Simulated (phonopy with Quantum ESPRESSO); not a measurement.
# Atomic motion in the optical modes of PbF₂

A single layer of PbF₂ with a hexagonal cell, 1.9 Å from its lowest to its highest nuclei. The arrows show how the atoms move in two of the vibrations at the zone centre; half a period later all arrows turn round. Modes computed with LDA in Quantum ESPRESSO and phonopy from the forces in 1 × 1 × 1 supercells with displaced atoms (9 × 9 × 1 k-points for the unit cell).

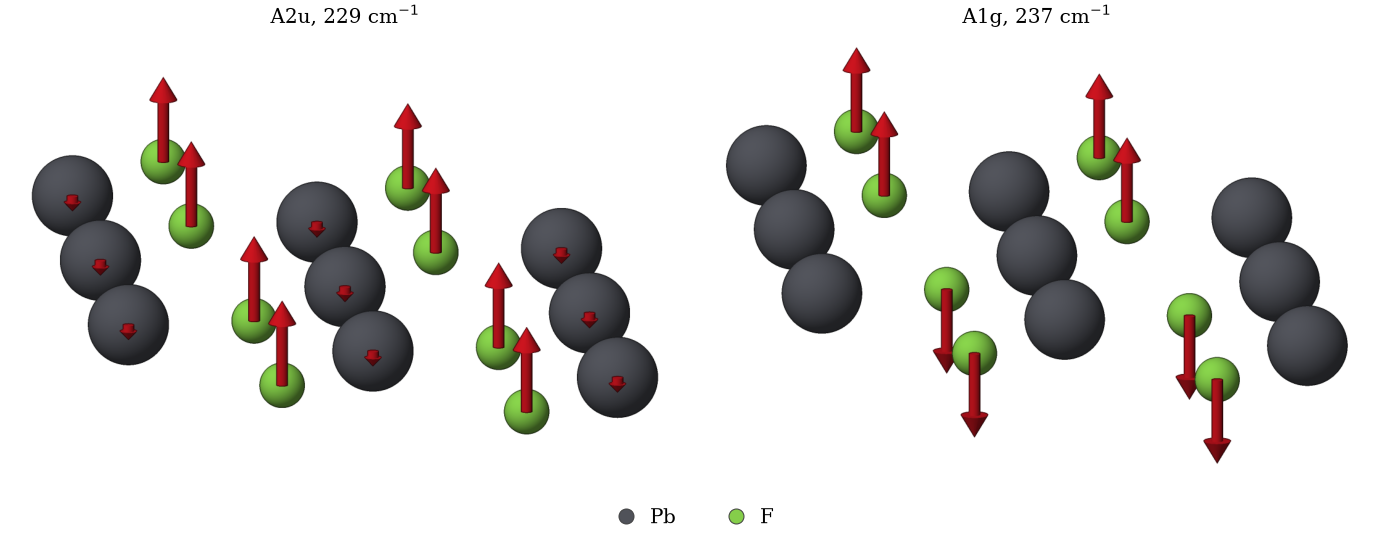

The A2u mode at 229 cm⁻¹: F has 85 % of the kinetic energy. The A1g mode at 237 cm⁻¹: the Pb atom stays at rest and the F atoms move.

Measured cost: 3.4 min on 2 threads of Arm Neoverse V1, shared host (Quantum ESPRESSO, forces on displaced supercells, LDA, PbF2, 3 atoms, k-mesh 9×9×1, supercell 1×1×1).

[This study's Quantum ESPRESSO runs used version 7.5.]
